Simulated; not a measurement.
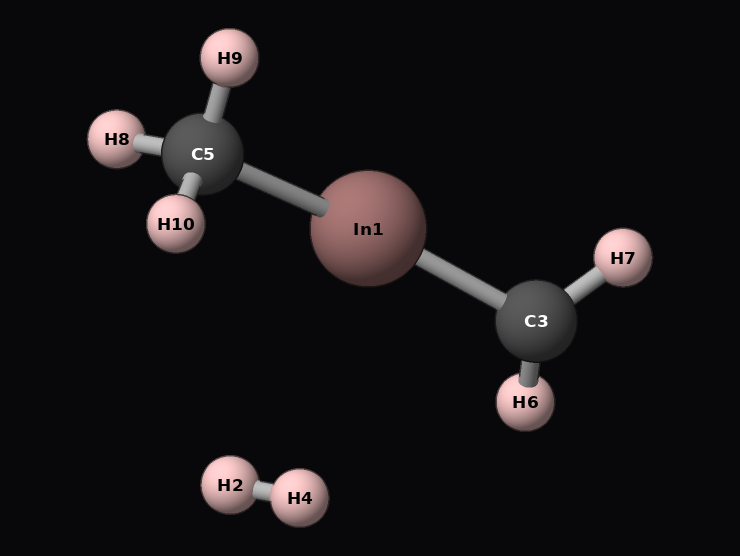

The questions are on Mulliken charges. The computed structure is the end point of a PBE0-D4/def2-TZVP optimisation. Properties computed with RKS PBE0-D4/def2-TZVP, core potentials on In.

**Which atom carries the highest charge (most positive or least negative)?**

In1 (0.45 e).

**And the lowest?**

C3 (−0.65 e).

List the Mulliken charges.

| atom | value (e) |
| --- | --- |
| In1 | 0.45 |
| H2 | 0.00 |
| C3 | −0.65 |
| H4 | 0.04 |
| C5 | −0.57 |
| H6 | 0.14 |
| H7 | 0.14 |
| H8 | 0.15 |
| H9 | 0.15 |
| H10 | 0.16 |

Mulliken values depend strongly on the basis set and can even reverse the polarity of a bond.

Time and hardware: the PBE0-D4/def2-TZVP run behind this (10 atoms in its input) took 29 s (wall time) on 4 threads of Arm Neoverse V2. The host was shared, so the time is rough. The program was a development build.
